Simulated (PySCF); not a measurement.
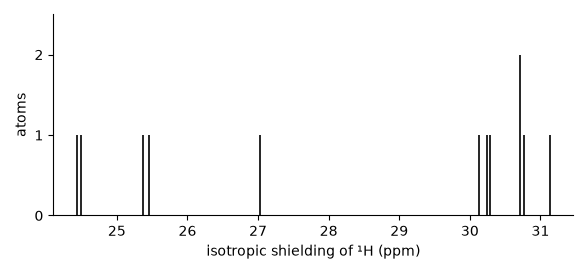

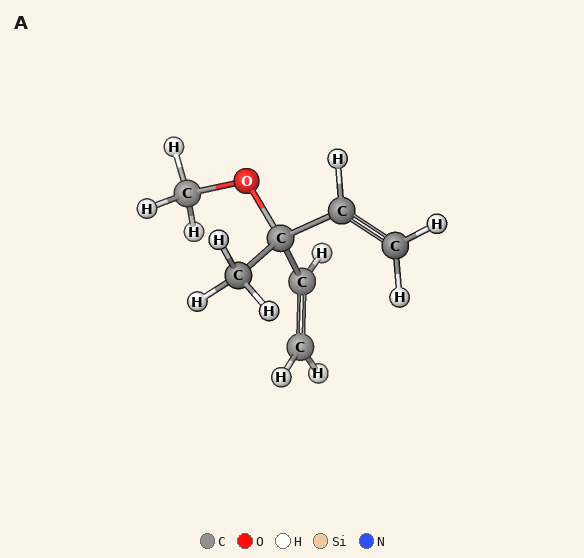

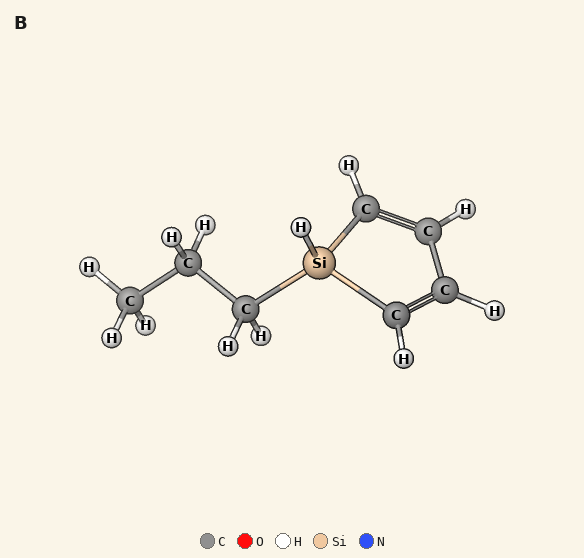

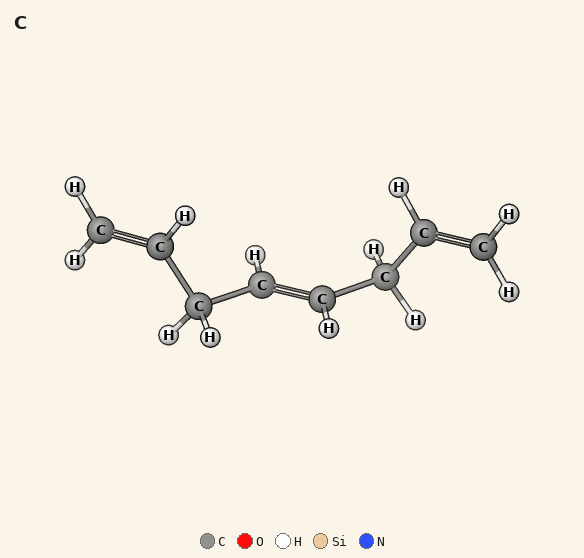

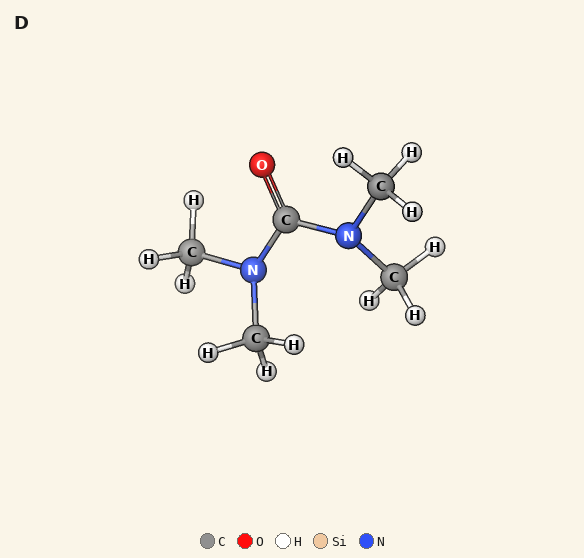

The sticks are computed shieldings of one of the molecules, for one fixed geometry (GFN2-xTB) with near-equal lines merged to their mean. Low shielding means a high chemical shift. Method: GIAO PBE0/pcSseg-1 NMR shielding, non-relativistic, gas phase (PySCF 2.14.0).

Match the spectrum to a structure.

B, `CCC[SiH]1C=CC=C1`. Its 12 H atoms give lines at 24.43, 24.49, 25.37, 25.45, 27.03, 30.13, 30.25, 30.29, 30.71 (2 atoms), 30.77, 31.13 ppm.

The geometry is semi-empirical. Around Si such bond lengths and angles can be off by a tenth of an ångström or more and by several degrees, and values that hang on the shape move with them.

Time and hardware: 4 timed runs behind this (PBE0/pcSseg-1 NMR shielding; inputs of 20 atoms) took 24 to 33 s of wall time each, on one thread (processor not recorded).
